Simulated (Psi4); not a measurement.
# Run report: CH7BSi2, property calculation

CH7BSi2, computed with CAM-B3LYP/6-311+G**, RKS (Psi4 1.11).

The geometry comes from this level: PBE0-D4/def2-TZVP.

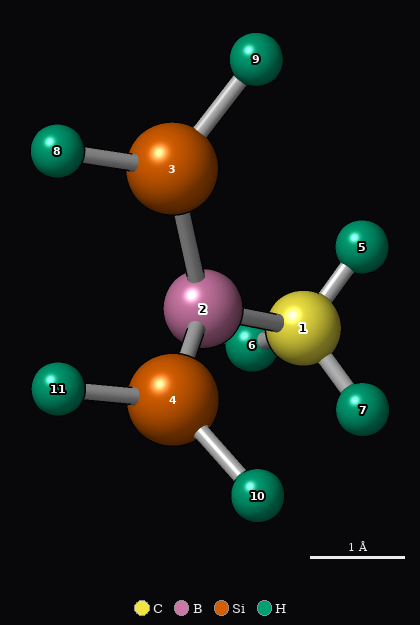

*The structure as given in the input (ball-and-stick view, seen at a tilt; atoms are numbered from 1 in the order of the input).*

Summary:

```tsv
quantity	value
outcome	converged
total energy	−646.064577 hartree
basis functions	146
HOMO	−7.56 eV
LUMO	−0.43 eV
dipole moment	0.15 D
hardware	1 thread of Intel Xeon (Granite Rapids), 12 GiB of memory available, shared host
wall time	62 s
peak memory	1.2 GiB
```

Input file (calc.py):
```python
import psi4

psi4.set_memory('1600 MB')
psi4.set_num_threads(1)
psi4.set_output_file('ch7bsi2.out', False)

geom = psi4.geometry("""
0 1
C     -0.49869872     3.38922380     0.18802775
B     -0.85151059     0.45920345    -0.03136945
Si     0.03552685    -2.17053943     2.26653751
Si     0.39740940    -1.85741181    -2.49217081
H      0.31293865     4.00962089     1.98194476
H     -2.40240882     4.21238850     0.09656500
H      0.56880756     4.22920707    -1.36627199
H     -0.90555676    -4.80236100     2.09192682
H      1.65710084    -1.84323886     4.54271263
H      2.34137067    -1.25251048    -4.43443132
H     -0.53139099    -4.48091859    -2.80473151
units bohr
symmetry c1
""")

psi4.set_options(dict(basis='6-311+G**', puream=True, scf_type='pk', dft_radial_points=150, dft_spherical_points=974))

energy_value, wavefunction = psi4.energy("cam-b3lyp", return_wfn=True)
psi4.oeprop(wavefunction, "DIPOLE", "QUADRUPOLE", "MULLIKEN_CHARGES", "LOWDIN_CHARGES", title="CAM-B3LYP")
print(f'total energy {energy_value:.8f} hartree = {energy_value * 27.211386:.5f} eV')
```

Command:
```bash
python calc.py
```

What the program printed:
```
Psi4 1.11 release

   => Loading Basis Set <=

    Name: 6-311+G**
    Role: ORBITAL
    Keyword: BASIS

         ---------------------------------------------------------
                                   SCF
                              RKS Reference
                        1 Threads,   1525 MiB Core
         ---------------------------------------------------------

  ==> Geometry <==

    Molecular point group: c1
    Full point group: C1

    Geometry (in Bohr), charge = 0, multiplicity = 1:

       Center              X                  Y                   Z               Mass
    ------------   -----------------  -----------------  -----------------  -----------------
         C           -0.473149476177     4.166861021464     0.237935852542    12.000000000000
         B           -0.825961346177     1.236840671464     0.018538652542    11.009305360000
         SI           0.061076093823    -1.392902208536     2.316445612542    27.976926534650
         SI           0.422958643823    -1.079774588536    -2.442262707458    27.976926534650
         H            0.338487893823     4.787258111464     2.031852862542     1.007825032230
         H           -2.376859576177     4.990025721464     0.146473102542     1.007825032230
         H            0.594356803823     5.006844291464    -1.316363887458     1.007825032230
         H           -0.880007516177    -4.024723778536     2.141834922542     1.007825032230
         H            1.682650083823    -1.065601638536     4.592620732542     1.007825032230
         H            2.366919913823    -0.474873258536    -4.384523217458     1.007825032230
         H           -0.505841746177    -3.703281368536    -2.754823407458     1.007825032230

  Running in c1 symmetry.

  Rotational constants: A =      0.15060  B =      0.13507  C =      0.07490 [cm^-1]
  Rotational constants: A =   4514.79227  B =   4049.42367  C =   2245.37837 [MHz]
  Nuclear repulsion =  181.476428613285663

  Charge       = 0
  Multiplicity = 1
  Electrons    = 46
  Nalpha       = 23
  Nbeta        = 23

  ==> Algorithm <==

  SCF Algorithm Type is PK.
  DIIS enabled.
  MOM disabled.
  Fractional occupation disabled.
  Guess Type is SAD.
  Energy threshold   = 1.00e-06
  Density threshold  = 1.00e-06
  Integral threshold = 1.00e-12

  ==> Primary Basis <==

  Basis Set: 6-311+G**
    Blend: 6-311+G**
    Number of shells: 76
    Number of basis functions: 146
    Number of Cartesian functions: 150
    Spherical Harmonics?: true
    Max angular momentum: 2

  ==> DFT Potential <==

   => LibXC <=

    Version 7.1.2

   => Composite Functional: CAM-B3LYP <=

    CAM-B3LYP Hyb-GGA Exchange-Correlation Functional

    Deriv               =              1
    GGA                 =           TRUE
    Meta                =          FALSE

    Exchange Hybrid     =           TRUE
    MP2 Hybrid          =          FALSE

   => Exchange Functionals <=

    0.3500         Becke 88 [omega = 0.3300]
    0.4600   Short-range recipe for B88 functional - erf [omega = 0.3300]

   => Exact (HF) Exchange <=

    0.4600            HF,LR [omega = 0.3300]
    0.1900               HF

   => Correlation Functionals <=

    0.1900   Vosko, Wilk & Nusair (VWN5)
    0.8100   Lee, Yang & Parr

   => LibXC Density Thresholds  <==

    XC_HYB_GGA_XC_CAM_B3LYP:  1.00E-14

   => Molecular Quadrature <=

    Radial Scheme          =       TREUTLER
    Pruning Scheme         =           NONE
    Nuclear Scheme         =       TREUTLER

    Blocking Scheme        =         OCTREE
    BS radius alpha        =              1
    Pruning alpha          =              1
    Radial Points          =            150
    Spherical Points       =            974
    Total Points           =        1522261
    Total Blocks           =          10078
    Max Points             =            256
    Max Functions          =            138
    Weights Tolerance      =       1.00E-15

  ==> Integral Setup <==

  Using integral reordering PK algorithm.
  Sizing the integral batches needed.
  Building batch lookup table.
   Calculation information:
      Number of atoms:                  11
      Number of AO shells:              76
      Number of primitives:            130
      Number of atomic orbitals:       150
      Number of basis functions:       146

      Integral cutoff                 1.00e-12
      Number of threads:                 1

	Batch   1 pq = [       0,   10731] index = [             0,57582546] size =     57582546
  Task number: 2
  Buffer size: 30375000
  Buffer per thread: 2
  We computed 3618240 shell quartets total.
  Whereas there are 4282201 unique shell quartets.

  Computing range-separated integrals for PK
  wK Task number: 1
  wK Buffer size: 60750000
  wK Buffer per thread: 1
  We computed 3543691 wK shell quartets total.
  Whereas there are 4282201 wK unique shell quartets.

  ==> DiskJK: Disk-Based J/K Matrices <==

    J tasked:                  Yes
    K tasked:                  Yes
    wK tasked:                 Yes
    Omega:               3.300E-01
    Memory [MiB]:             1029
    Schwarz Cutoff:          1E-12

  Cached 2.4% of DFT collocation blocks in 0.110 [GiB].

  Minimum eigenvalue in the overlap matrix is 1.0947404885E-04.
  Reciprocal condition number of the overlap matrix is 1.1667671958E-05.
    Using symmetric orthogonalization.

  ==> Pre-Iterations <==

  SCF Guess: Superposition of Atomic Densities via on-the-fly atomic UHF (no occupation information).

   -------------------------
    Irrep   Nso     Nmo
   -------------------------
     A        146     146
   -------------------------
    Total     146     146
   -------------------------

  ==> Iterations <==

                        Total Energy        Delta E     RMS |[F,P]|

   @RKS iter SAD:  -645.40438899108835   -6.45404e+02   0.00000e+00
   @RKS iter   1:  -645.67169215358990   -2.67303e-01   5.98091e-03 ADIIS/DIIS
   @RKS iter   2:  -645.55632370958119    1.15368e-01   6.04499e-03 ADIIS/DIIS
   @RKS iter   3:  -646.05813005988523   -5.01806e-01   7.03827e-04 ADIIS/DIIS
   @RKS iter   4:  -646.06369402039195   -5.56396e-03   2.67387e-04 ADIIS/DIIS
   @RKS iter   5:  -646.06451882029569   -8.24800e-04   4.79918e-05 DIIS
   @RKS iter   6:  -646.06456363346490   -4.48132e-05   2.12442e-05 DIIS
   @RKS iter   7:  -646.06457499131761   -1.13579e-05   5.71096e-06 DIIS
   @RKS iter   8:  -646.06457661929176   -1.62797e-06   1.63293e-06 DIIS
   @RKS iter   9:  -646.06457676095022   -1.41658e-07   5.30086e-07 DIIS
  Energy and wave function converged.

  ==> Post-Iterations <==

   Electrons on quadrature grid:
      Ntotal   =   46.0000000743 ; deviation = 7.431e-08

    Orbital Energies [Eh]
    ---------------------

    Doubly Occupied:

       1A    -66.169001     2A    -66.168987     3A    -10.222355
       4A     -6.815446     5A     -5.347420     6A     -5.347405
       7A     -3.708265     8A     -3.708111     9A     -3.704970
      10A     -3.704908    11A     -3.703286    12A     -3.703219
      13A     -0.782159    14A     -0.670563    15A     -0.572083
      16A     -0.503234    17A     -0.472297    18A     -0.468688
      19A     -0.444569    20A     -0.401871    21A     -0.401312
      22A     -0.312201    23A     -0.277839

    Virtual:

      24A     -0.015676    25A     -0.010357    26A      0.017316
      27A      0.033653    28A      0.047010    29A      0.052750
      30A      0.061358    31A      0.068283    32A      0.068937
      33A      0.070699    34A      0.081782    35A      0.089921
      36A      0.102037    37A      0.106545    38A      0.118499
      39A      0.120227    40A      0.129460    41A      0.131329
      42A      0.139600    43A      0.144465    44A      0.159371
      45A      0.177348    46A      0.186400    47A      0.189218
      48A      0.226846    49A      0.252094    50A      0.290392
      51A      0.301983    52A      0.311911    53A      0.324596
      54A      0.339260    55A      0.350418    56A      0.356424
      57A      0.365750    58A      0.409346    59A      0.441734
      60A      0.448604    61A      0.477060    62A      0.485484
      63A      0.489218    64A      0.496346    65A      0.505880
      66A      0.541300    67A      0.557278    68A      0.561236
      69A      0.580630    70A      0.608148    71A      0.669442
      72A      0.680996    73A      0.681084    74A      0.697708
      75A      0.710433    76A      0.787092    77A      0.806315
      78A      0.818721    79A      0.835000    80A      0.881817
      81A      0.921049    82A      0.930527    83A      0.955298
      84A      1.033286    85A      1.039406    86A      1.095579
      87A      1.225395    88A      1.257958    89A      1.292447
      90A      1.306168    91A      1.307066    92A      1.319178
      93A      1.373571    94A      1.385810    95A      1.394376
      96A      1.464243    97A      1.480576    98A      1.506046
      99A      1.517634   100A      1.536171   101A      1.542423
     102A      1.552514   103A      1.597810   104A      1.599736
     105A      1.678633   106A      1.684871   107A      1.720765
     108A      1.738105   109A      1.820981   110A      1.884831
     111A      1.969495   112A      1.976766   113A      2.000803
     114A      2.026295   115A      2.160790   116A      2.187345
     117A      2.230226   118A      2.265634   119A      2.340670
     120A      2.354030   121A      2.487091   122A      2.522660
     123A      2.624465   124A      2.632789   125A      2.648639
     126A      2.674521   127A      2.682732   128A      2.704227
     129A      2.725079   130A      2.736766   131A      2.998912
     132A      3.679608   133A      3.861632   134A      3.888093
     135A      5.638187   136A      5.704316   137A     11.386075
     138A     11.389405   139A     11.516792   140A     11.520816
     141A     11.537076   142A     11.621289   143A     14.451292
     144A     24.040643   145A    141.030283   146A    141.100943

    Final Occupation by Irrep:
              A
    DOCC [    23 ]
    NA   [    23 ]
    NB   [    23 ]

  @RKS Final Energy:  -646.06457676095022

   => Energetics <=

    Nuclear Repulsion Energy =            181.4764286132856625
    One-Electron Energy =               -1252.0834775988450929
    Two-Electron Energy =                 464.8939803905005874
    DFT Exchange-Correlation Energy =     -40.3515081658913957
    Empirical Dispersion Energy =           0.0000000000000000
    VV10 Nonlocal Energy =                  0.0000000000000000
    Total Energy =                       -646.0645767609502172

Computation Completed

Properties will be evaluated at   0.000000,   0.000000,   0.000000 [a0]

Properties computed using the SCF density matrix

 Multipole Moments:

 ------------------------------------------------------------------------------------
     Multipole            Electronic (a.u.)      Nuclear  (a.u.)        Total (a.u.)
 ------------------------------------------------------------------------------------

 L = 1.  Multiply by 2.5417464519 to convert [e a0] to [Debye]
 Dipole X            :         -0.9787655            1.0274886            0.0487231
 Dipole Y            :         -2.0488535            2.0835424            0.0346889
 Dipole Z            :         -0.2103863            0.2159402            0.0055538
 Magnitude           :                                                    0.0600675

 ------------------------------------------------------------------------------------

	total time  =         60 seconds =       1.00 minutes

Properties will be evaluated at   0.000000,   0.000000,   0.000000 [a0]

Properties computed using the CAM-B3LYP density matrix

 Multipole Moments:

 ------------------------------------------------------------------------------------
     Multipole            Electronic (a.u.)      Nuclear  (a.u.)        Total (a.u.)
 ------------------------------------------------------------------------------------

 L = 1.  Multiply by 2.5417464519 to convert [e a0] to [Debye]
 Dipole X            :         -0.9787655            1.0274886            0.0487231
 Dipole Y            :         -2.0488535            2.0835424            0.0346889
 Dipole Z            :         -0.2103863            0.2159402            0.0055538
 Magnitude           :                                                    0.0600675

 L = 2.  Multiply by 1.3450342976 to convert [e a0^2] to [Debye ang]
 Quadrupole XX       :        -55.2174911           22.8922293          -32.3252618
 Quadrupole XY       :         29.1255999          -29.2882936           -0.1626937
 Quadrupole XZ       :         16.6957390          -16.8171359           -0.1213968
 Quadrupole YY       :       -291.1418155          259.4709075          -31.6709079
 Quadrupole YZ       :         -0.5131613            0.4473351           -0.0658262
 Quadrupole ZZ       :       -248.2114870          217.3447551          -30.8667319
 Traceless XX        :        142.9727734         -143.6770680           -0.7042946
 Traceless YY        :        -92.9515510           92.9016102           -0.0499407
 Traceless ZZ        :        -50.0212225           50.7754578            0.7542353

 ------------------------------------------------------------------------------------
  Mulliken Charges: (a.u.)
   Center  Symbol    Alpha    Beta     Spin     Total
       1     C     3.22565  3.22565  0.00000 -0.45130
       2     B     2.67069  2.67069  0.00000 -0.34139
       3    SI     6.81182  6.81182  0.00000  0.37637
       4    SI     6.81181  6.81181  0.00000  0.37639
       5     H     0.43255  0.43255  0.00000  0.13489
       6     H     0.42719  0.42719  0.00000  0.14561
       7     H     0.43255  0.43255  0.00000  0.13489
       8     H     0.54337  0.54337  0.00000 -0.08673
       9     H     0.55051  0.55051  0.00000 -0.10102
      10     H     0.55051  0.55051  0.00000 -0.10102
      11     H     0.54335  0.54335  0.00000 -0.08670

   Total alpha = 23.00000, Total beta = 23.00000, Total charge =  0.00000

  Lowdin Charges: (a.u.)
   Center  Symbol    Alpha    Beta     Spin     Total
       1     C     3.11022  3.11022  0.00000 -0.22044
       2     B     2.78225  2.78225  0.00000 -0.56450
       3    SI     6.79247  6.79247  0.00000  0.41505
       4    SI     6.79245  6.79245  0.00000  0.41510
       5     H     0.46782  0.46782  0.00000  0.06437
       6     H     0.45841  0.45841  0.00000  0.08317
       7     H     0.46783  0.46783  0.00000  0.06435
       8     H     0.52837  0.52837  0.00000 -0.05675
       9     H     0.53591  0.53591  0.00000 -0.07183
      10     H     0.53591  0.53591  0.00000 -0.07182
      11     H     0.52836  0.52836  0.00000 -0.05672

  Total alpha = 23.00000, Total beta = 23.00000, Total charge =  0.00000
```

Standard output:
```
total energy -646.06457676 hartree = -17580.31258 eV
```

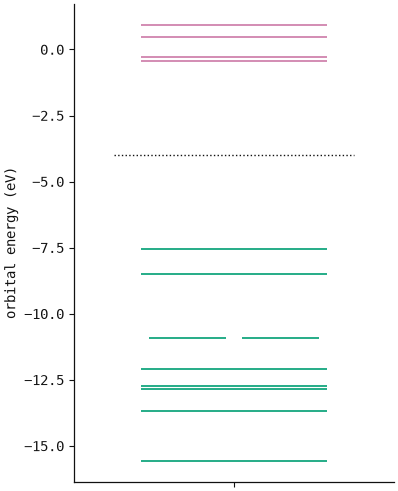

*Orbital energies near the frontier; the dotted line parts filled from empty levels, and levels within 0.02 eV of each other stand side by side.*

Highest filled −7.56 eV, lowest empty −0.43 eV, 7.13 eV apart.
